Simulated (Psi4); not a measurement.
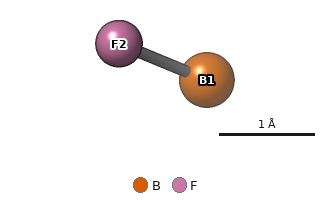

**Figure 1.** The structure (ball-and-stick view, seen at an oblique angle; atoms are numbered from 1 in the order of the input).

## BF: single-point calculation

BF (13768-60-0), computed with MP2-F12/cc-pVTZ-F12, RHF, ZORA (Psi4 1.11).

The geometry comes from this level: GFN2-xTB.

Input (bf.json)
```
{
 "schema_name": "qcschema_input",
 "schema_version": 1,
 "molecule": {
  "schema_name": "qcschema_molecule",
  "schema_version": 2,
  "symbols": ["B", "F"],
  "geometry": [0.0, 0.0, 0.0, 0.0, 0.0, 2.35155629],
  "molecular_charge": 0,
  "molecular_multiplicity": 1,
  "fix_com": true,
  "fix_orientation": true
 },
 "driver": "energy",
 "model": {
  "method": "mp2-f12",
  "basis": "cc-pVTZ-F12"
 },
 "keywords": {
  "reference": "rhf",
  "scf_type": "df",
  "r_convergence": 1e-09,
  "print": 2,
  "screening": "csam",
  "relativistic": "zora"
 }
}
```

Machine: 1 thread of Intel Xeon (Sapphire Rapids), 16 GiB of memory available, shared host.

Run as:
```bash
psi4 --qcschema bf.json -n 1 --memory 1600MB
```

Log
```
Psi4 1.11 release

Relativistic analytic gradients are not implemented yet, re-routing to finite differences.

   => Loading Basis Set <=

    Name: CC-PVTZ-F12
    Role: ORBITAL
    Keyword: BASIS

         ---------------------------------------------------------
                                   SCF
                              RHF Reference
                        1 Threads,   1525 MiB Core
         ---------------------------------------------------------

  ==> Geometry <==

    Molecular point group: c2v
    Full point group: C_inf_v

    Geometry (in Bohr), charge = 0, multiplicity = 1:

       Center              X                  Y                   Z               Mass
    ------------   -----------------  -----------------  -----------------  -----------------
         B            0.000000000000     0.000000000000     0.000000000000    11.009305360000
         F            0.000000000000     0.000000000000     2.351556290000    18.998403162730

  Running in c2v symmetry.

  Rotational constants: A = ************  B =      0.57302  C =      0.57302 [cm^-1]
  Rotational constants: A = ************  B =  17178.57266  C =  17178.57266 [MHz]
  Nuclear repulsion =   19.136263159577609

  Charge       = 0
  Multiplicity = 1
  Electrons    = 14
  Nalpha       = 7
  Nbeta        = 7

  ==> Algorithm <==

  SCF Algorithm Type is DF.
  DIIS enabled.
  MOM disabled.
  Fractional occupation disabled.
  Guess Type is SAD.
  Energy threshold   = 1.00e-08
  Density threshold  = 1.00e-08
  Integral threshold = 1.00e-12

  ==> Primary Basis <==

  -AO BASIS SET INFORMATION:
    Name                   = CC-PVTZ-F12
    Blend                  = CC-PVTZ-F12
    Total number of shells = 34
    Number of primitives   = 68
    Number of AO           = 124
    Number of SO           = 106
    Maximum AM             = 3
    Spherical Harmonics    = TRUE

  -Contraction Scheme:
    Atom   Type   All Primitives // Shells:
   ------ ------ --------------------------
       1     B     22s 7p 3d 2f // 6s 6p 3d 2f
       2     F     22s 7p 3d 2f // 6s 6p 3d 2f

   => Loading Basis Set <=

    Name: (CC-PVTZ-F12 AUX)
    Role: RIFIT
    Keyword: DF_BASIS_F12

  ==> Integral Setup <==

  DFHelper Memory: AOs need 0.025 GiB; user supplied 1.118 GiB.
  SCF_SUBTYPE=INCORE selected. In-core MEM_DF algorithm will be used.
  Using in-core AOs.

  ==> MemDFJK: Density-Fitted J/K Matrices <==

    J tasked:                   Yes
    K tasked:                   Yes
    wK tasked:                   No
    Memory [MiB]:              1144
    Algorithm:                 Core
    Schwarz Cutoff:           1E-12
    Mask sparsity (%):       0.0000
    Fitting Condition:        1E-10

   => Auxiliary Basis Set <=

  -AO BASIS SET INFORMATION:
    Name                   = (CC-PVTZ-F12 AUX)
    Blend                  = CC-PVQZ-RI
    Total number of shells = 60
    Number of primitives   = 60
    Number of AO           = 362
    Number of SO           = 264
    Maximum AM             = 5
    Spherical Harmonics    = TRUE

  -Contraction Scheme:
    Atom   Type   All Primitives // Shells:
   ------ ------ --------------------------
       1     B     8s 7p 6d 5f 3g 1h // 8s 7p 6d 5f 3g 1h
       2     F     8s 7p 6d 5f 3g 1h // 8s 7p 6d 5f 3g 1h

 OEINTS: Using relativistic (ZORA) kinetic integrals.

        ____  ____  ___  ___
       /_  / / __ \/ _ \/ _ |
        / /_/ /_/ / , _/ __ |
       /___/\____/_/|_/_/ |_|
      ========================

  ==> ZORA Details <==
    Total number of grid points: 503099
    Total number of batches: 3622
    Using 1 thread(s)

  Minimum eigenvalue in the overlap matrix is 1.7218982266E-04.
  Reciprocal condition number of the overlap matrix is 3.1099990723E-05.
    Using symmetric orthogonalization.

  ==> Pre-Iterations <==

  SCF Guess: Superposition of Atomic Densities via on-the-fly atomic UHF (no occupation information).

   -------------------------
    Irrep   Nso     Nmo
   -------------------------
     A1        44      44
     A2        10      10
     B1        26      26
     B2        26      26
   -------------------------
    Total     106     106
   -------------------------

  ==> Iterations <==

                           Total Energy        Delta E     RMS |[F,P]|

   @DF-RHF iter SAD:  -123.56269716341710   -1.23563e+02   0.00000e+00
   @DF-RHF iter   1:  -124.29076236215553   -7.28065e-01   4.37952e-03 ADIIS/DIIS
   @DF-RHF iter   2:  -124.30257048687916   -1.18081e-02   2.87785e-03 ADIIS/DIIS
   @DF-RHF iter   3:  -124.30961212509851   -7.04164e-03   2.01903e-04 ADIIS/DIIS
   @DF-RHF iter   4:  -124.30969363561343   -8.15105e-05   3.10849e-05 DIIS
   @DF-RHF iter   5:  -124.30969713151663   -3.49590e-06   7.71770e-06 DIIS
   @DF-RHF iter   6:  -124.30969734342231   -2.11906e-07   1.97484e-06 DIIS
   @DF-RHF iter   7:  -124.30969735430271   -1.08804e-08   3.13508e-07 DIIS
   @DF-RHF iter   8:  -124.30969735466599   -3.63272e-10   4.71307e-08 DIIS
   @DF-RHF iter   9:  -124.30969735467930   -1.33156e-11   5.75535e-09 DIIS
  Energy and wave function converged.

  ==> Post-Iterations <==

    Orbital Energies [Eh]
    ---------------------

    Doubly Occupied:

       1A1   -26.429923     2A1    -7.707537     3A1    -1.712721
       4A1    -0.862582     1B2    -0.752551     1B1    -0.752551
       5A1    -0.402988

    Virtual:

       2B1     0.037250     2B2     0.037250     6A1     0.041724
       7A1     0.060367     3B2     0.109285     3B1     0.109285
       8A1     0.164673     4B1     0.201164     4B2     0.201164
       9A1     0.202697     5B1     0.320680     5B2     0.320680
      10A1     0.333841    11A1     0.400996     1A2     0.519861
      12A1     0.519861    13A1     0.547266     6B2     0.691748
       6B1     0.691748    14A1     0.781914     7B2     0.856118
       7B1     0.856118    15A1     0.969899     2A2     0.971133
      16A1     0.971133     8B1     0.997029     8B2     0.997029
       9B1     1.033202     9B2     1.033202    17A1     1.080714
      18A1     1.194266    10B1     1.256645    10B2     1.256645
      19A1     1.415431     3A2     1.576099    20A1     1.576099
      11B2     1.697689    11B1     1.697689    21A1     1.761497
       4A2     1.761497    22A1     1.959186    23A1     2.207532
      12B1     2.244265    12B2     2.244265    24A1     2.264363
      25A1     3.203211     5A2     3.272412    26A1     3.272412
      13B2     3.324534    13B1     3.324534    14B2     3.390398
      14B1     3.390398    15B2     3.437661    15B1     3.437661
      16B2     3.623555    16B1     3.623555    17B2     3.635256
      17B1     3.635256    27A1     4.067909    28A1     4.184358
       6A2     4.184358    29A1     4.234431     7A2     4.505948
      30A1     4.505948    31A1     4.731871    18B1     4.884042
      18B2     4.884042     8A2     5.159365    32A1     5.159365
      33A1     5.293196    19B2     5.304321    19B1     5.304321
      20B2     5.402331    20B1     5.402331    34A1     5.651455
      35A1     6.682736    21B1    11.231827    21B2    11.231827
      36A1    11.368379     9A2    11.368379    22B1    11.529206
      22B2    11.529206    37A1    11.609156    23B1    12.040598
      23B2    12.040598    38A1    12.970246    24B1    13.193305
      24B2    13.193305    39A1    13.296505    10A2    13.570684
      40A1    13.570684    25B1    13.906332    25B2    13.906332
      41A1    14.395222    42A1    16.860717    26B2    46.788369
      26B1    46.788369    43A1    47.756583    44A1    54.285229

    Final Occupation by Irrep:
             A1    A2    B1    B2
    DOCC [     5,    0,    1,    1 ]
    NA   [     5,    0,    1,    1 ]
    NB   [     5,    0,    1,    1 ]

  @DF-RHF Final Energy:  -124.30969735467930

   => Energetics <=

    Nuclear Repulsion Energy =             19.1362631595776094
    One-Electron Energy =                -209.6502141868973865
    Two-Electron Energy =                  66.2042536726404620
    Total Energy =                       -124.3096973546793009

Computation Completed

Properties will be evaluated at   0.000000,   0.000000,   0.000000 [a0]

Properties computed using the SCF density matrix

 Multipole Moments:

 ------------------------------------------------------------------------------------
     Multipole            Electronic (a.u.)      Nuclear  (a.u.)        Total (a.u.)
 ------------------------------------------------------------------------------------

 L = 1.  Multiply by 2.5417464519 to convert [e a0] to [Debye]
 Dipole X            :          0.0000000            0.0000000            0.0000000
 Dipole Y            :          0.0000000            0.0000000            0.0000000
 Dipole Z            :        -20.7838432           21.1640066            0.3801634
 Magnitude           :                                                    0.3801634

 ------------------------------------------------------------------------------------

	total time  =          9 seconds =       0.15 minutes

  A requested method does not make use of molecular symmetry: further calculations in C1 point group.

  //>>>>>>>>>>>>>>>>>>>>>>>>>>>>>>>>>>>//
  //               DFMP2               //
  //<<<<<<<<<<<<<<<<<<<<<<<<<<<<<<<<<<<//

   => Loading Basis Set <=

    Name: (CC-PVTZ-F12 AUX)
    Role: RIFIT
    Keyword: DF_BASIS_F12

	 --------------------------------------------------------
	                          DF-MP2
	      2nd-Order Density-Fitted Moller-Plesset Theory
	              RMP2 Wavefunction,   1 Threads

	 --------------------------------------------------------

   => Auxiliary Basis Set <=

  -AO BASIS SET INFORMATION:
    Name                   = (CC-PVTZ-F12 AUX)
    Blend                  = CC-PVQZ-RI
    Total number of shells = 60
    Number of primitives   = 60
    Number of AO           = 362
    Number of SO           = 264
    Maximum AM             = 5
    Spherical Harmonics    = TRUE

  -Contraction Scheme:
    Atom   Type   All Primitives // Shells:
   ------ ------ --------------------------
       1     B     8s 7p 6d 5f 3g 1h // 8s 7p 6d 5f 3g 1h
       2     F     8s 7p 6d 5f 3g 1h // 8s 7p 6d 5f 3g 1h

	 --------------------------------------------------------
	                 NBF =   106, NAUX =   264
	 --------------------------------------------------------
	   CLASS    FOCC     OCC    AOCC    AVIR     VIR    FVIR
	   PAIRS       0       7       7      99      99       0
	 --------------------------------------------------------

	-----------------------------------------------------------
	 ==================> DF-MP2 Energies <====================
	-----------------------------------------------------------
	 Reference Energy          =    -124.3096973546793009 [Eh]
	 Singles Energy            =      -0.0000000000000000 [Eh]
	 Same-Spin Energy          =      -0.0925149318193258 [Eh]
	 Opposite-Spin Energy      =      -0.3282508481093034 [Eh]
	 Correlation Energy        =      -0.4207657799286293 [Eh]
	 Total Energy              =    -124.7304631346079304 [Eh]
	-----------------------------------------------------------
	 ================> DF-SCS-MP2 Energies <==================
	-----------------------------------------------------------
	 SCS Same-Spin Scale       =       0.3333333333333333 [-]
	 SCS Opposite-Spin Scale   =       1.2000000000000000 [-]
	 SCS Same-Spin Energy      =      -0.0308383106064419 [Eh]
	 SCS Opposite-Spin Energy  =      -0.3939010177311641 [Eh]
	 SCS Correlation Energy    =      -0.4247393283376060 [Eh]
	 SCS Total Energy          =    -124.7344366830169093 [Eh]
	-----------------------------------------------------------

	total time  =          0 seconds =       0.00 minutes

  //>>>>>>>>>>>>>>>>>>>>>>>>>>>>>>>>>>>//
  //              MP2-F12              //
  //<<<<<<<<<<<<<<<<<<<<<<<<<<<<<<<<<<<//

 -----------------------------------------------------------
                      DF-MP2-F12/3C(FIX)
             Density-Fitted Explicitly Correlated
               2nd Order Moeller-Plesset Theory
                RMP2 Wavefunction,  1 Threads

 -----------------------------------------------------------

 Using DF INCORE algorithm

 ===> Forming the OBS and CABS <===

  Orbital Basis Set (OBS)
  Basis Set: CC-PVTZ-F12
    Blend: CC-PVTZ-F12
    Number of shells: 34
    Number of basis functions: 106
    Number of Cartesian functions: 124
    Spherical Harmonics?: true
    Max angular momentum: 3

  Complementary Auxiliary Basis Set (CABS)
    Orthogonalizing basis for space RIBS.
    0 linear dependencies will be 'removed'.
    Projecting out 'ALL' from 'RIBS' to obtain space 'CABS'
    0 linear dependencies will be 'removed'.
        Orbital space before projecting out:    (n = 1): 256
        Orbital space after projecting out:     (n = 1): 150

  Basis Set: CABS
    Blend: CC-PVTZ-F12 + CC-PVTZ-F12-OPTRI
    Number of shells: 68
    Number of basis functions: 256
    Number of Cartesian functions: 324
    Spherical Harmonics?: true
    Max angular momentum: 4

  Auxiliary Basis Set
  Basis Set: (CC-PVTZ-F12 AUX)
    Blend: CC-PVQZ-RI
    Number of shells: 60
    Number of basis functions: 264
    Number of Cartesian functions: 362
    Spherical Harmonics?: true
    Max angular momentum: 5

  ----------------------------------------
      NOCC   NOBS   NCABS    NRI   NAUX
  ----------------------------------------
         7    106     150    256    264
  ----------------------------------------

 ===> Forming the Integrals <===
 No screening will be used to compute integrals
   Fock Matrix
   One-Electron Integrals
     Forming J
     Forming K

 ===> Forming the F12 Intermediate Tensors <===
   [J_AB]^(-1)
   V Intermediate
   X Intermediate
   C Intermediate
   B Intermediate

 ===> Computing F12/3C(FIX) Energy Correction <===

  i   j  |     E_F12(Singlet)     E_F12(Triplet)            E_F12
 ----------------------------------------------------------------------
  1   1  |    -0.011164141087     0.000000000000      -0.011164141087
  1   2  |     0.000049036156     0.000034299275       0.000083335431
  1   3  |    -0.000641698333     0.000080761524      -0.000560936809
  1   4  |    -0.000410898743    -0.000311232439      -0.000722131182
  1   5  |    -0.000427804146    -0.000376471418      -0.000804275564
  1   6  |    -0.000427804145    -0.000376471416      -0.000804275561
  1   7  |    -0.000022922568    -0.000013873837      -0.000036796406
  2   2  |    -0.011317702004     0.000000000000      -0.011317702004
  2   3  |    -0.000032751203    -0.000004632206      -0.000037383408
  2   4  |    -0.000211438028    -0.000061069926      -0.000272507954
  2   5  |     0.000024555606     0.000000395675       0.000024951282
  2   6  |     0.000024555606     0.000000395676       0.000024951282
  2   7  |    -0.000575988126    -0.000152140769      -0.000728128894
  3   3  |    -0.001515953583     0.000000000000      -0.001515953583
  3   4  |    -0.003343323712    -0.000363174062      -0.003706497774
  3   5  |    -0.003341444090    -0.000461706111      -0.003803150200
  3   6  |    -0.003341444089    -0.000461706110      -0.003803150199
  3   7  |    -0.000203556702    -0.000055443482      -0.000259000184
  4   4  |    -0.002638180358     0.000000000000      -0.002638180358
  4   5  |    -0.002239850738    -0.000640356418      -0.002880207157
  4   6  |    -0.002239850737    -0.000640356418      -0.002880207155
  4   7  |    -0.000296884496    -0.000083706301      -0.000380590797
  5   5  |    -0.002628356531     0.000000000000      -0.002628356531
  5   6  |    -0.002229986886    -0.000676848904      -0.002906835790
  5   7  |    -0.000218406104    -0.000093170870      -0.000311576974
  6   6  |    -0.002628356523     0.000000000000      -0.002628356523
  6   7  |    -0.000218406104    -0.000093170870      -0.000311576973
  7   7  |    -0.002006436326     0.000000000000      -0.002006436326

 ===> DF-MP2-F12/3C(FIX) Energies <===

     RHF Reference Energy:              -124.309697354679
     CABS Singles Correction:            -0.001654346494
     CABS-corrected Reference Energy:   -124.311351701173
     MP2 Correlation Energy:             -0.420765779929
     F12/3C(FIX) Correction Energy:      -0.058975117400
     MP2-F12/3C(FIX) Correlation Energy: -0.479740897329
  Total DF-MP2-F12/3C(FIX) Energy:      -124.791092598502

	total time  =          9 seconds =       0.15 minutes

    Psi4 run time: 0:00:17.99
```

File result.json
```
{
 "driver": "energy",
 "model": {
  "method": "mp2-f12",
  "basis": "cc-pVTZ-F12"
 },
 "success": true,
 "return_result": -124.79109259850229,
 "properties": {
  "calcinfo_nbasis": 106,
  "calcinfo_nmo": 106,
  "calcinfo_nalpha": 7,
  "calcinfo_nbeta": 7,
  "calcinfo_natom": 2,
  "nuclear_repulsion_energy": 19.13626315957761,
  "return_energy": -124.79109259850229,
  "scf_one_electron_energy": -209.6502141868974,
  "scf_two_electron_energy": 66.20425367264046,
  "scf_dipole_moment": [0.0, 0.0, 0.380163433564789],
  "scf_total_energy": -124.3096973546793,
  "scf_iterations": 9,
  "mp2_same_spin_correlation_energy": -0.09251493181932584,
  "mp2_opposite_spin_correlation_energy": -0.32825084810930344,
  "mp2_singles_energy": -9.385727112159785e-26,
  "mp2_doubles_energy": -0.4207657799286293,
  "mp2_correlation_energy": -0.4207657799286293,
  "mp2_total_energy": -124.73046313460793
 }
}
```

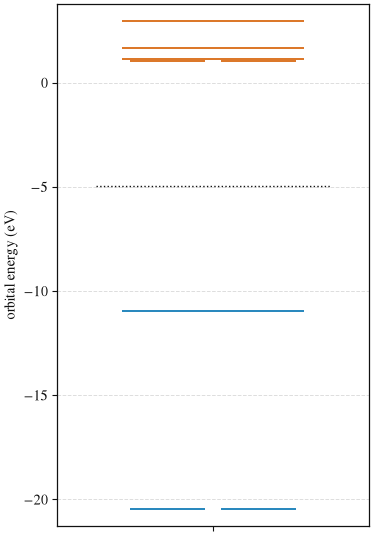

**Figure 2.** Orbital energies near the frontier (SCF reference); the dotted line parts filled from empty levels, and levels within 0.02 eV of each other stand side by side. Highest filled −10.97 eV, lowest empty 1.01 eV, 11.98 eV apart.

Results in brief

| quantity | value |
| --- | --- |
| outcome | converged |
| total energy | −124.791093 hartree |
| SCF energy | −124.309697 hartree |
| MP2 energy | −124.730463 hartree |
| correlation energy | −0.479741 hartree |
| basis functions | 106 |
| HOMO of the SCF reference | −10.97 eV |
| LUMO of the SCF reference | 1.01 eV |
| wall time | 19 s |
| peak memory | 0.74 GiB |

Settings chosen away from the usual ones: r_convergence set to 1e-09; print set to 2; screening set to csam.
